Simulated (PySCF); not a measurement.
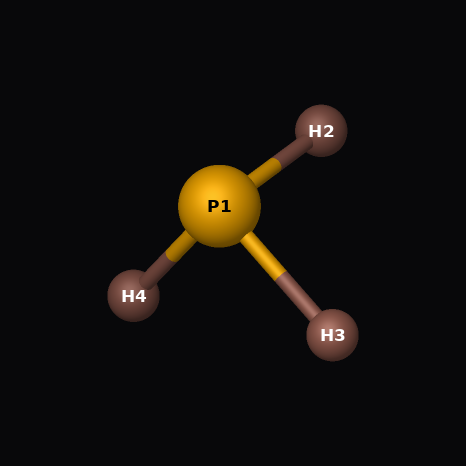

The geometry was computed by an optimisation with GFN2-xTB. No frequency run is at hand to confirm it as a minimum. Method: B3LYP/pcJ-1 indirect spin-spin coupling, non-relativistic, gas phase (PySCF 2.14.0). Isotopes: 1H, 31P.

Give the spin–spin coupling constants of these pairs, with the number of bonds between them: P1/H3, P1/H4, P1/H2, H2/H3, H2/H4, H3/H4.

```json
{"pair": "P1, H3", "bonds apart": "1", "J (Hz)": "188.9"}
{"pair": "P1, H4", "bonds apart": "1", "J (Hz)": "188.9"}
{"pair": "P1, H2", "bonds apart": "1", "J (Hz)": "188.9"}
{"pair": "H2, H3", "bonds apart": "2", "J (Hz)": "−13.6"}
{"pair": "H2, H4", "bonds apart": "2", "J (Hz)": "−13.6"}
{"pair": "H3, H4", "bonds apart": "2", "J (Hz)": "−13.6"}
```

The geometry is semi-empirical. Around P such bond lengths and angles can be off by a tenth of an ångström or more and by several degrees, and values that hang on the shape move with them.

Cost: the B3LYP/pcJ-1 indirect spin-spin coupling run behind this (4 atoms in its input) took 1.7 s (wall time) on one thread (processor not recorded).
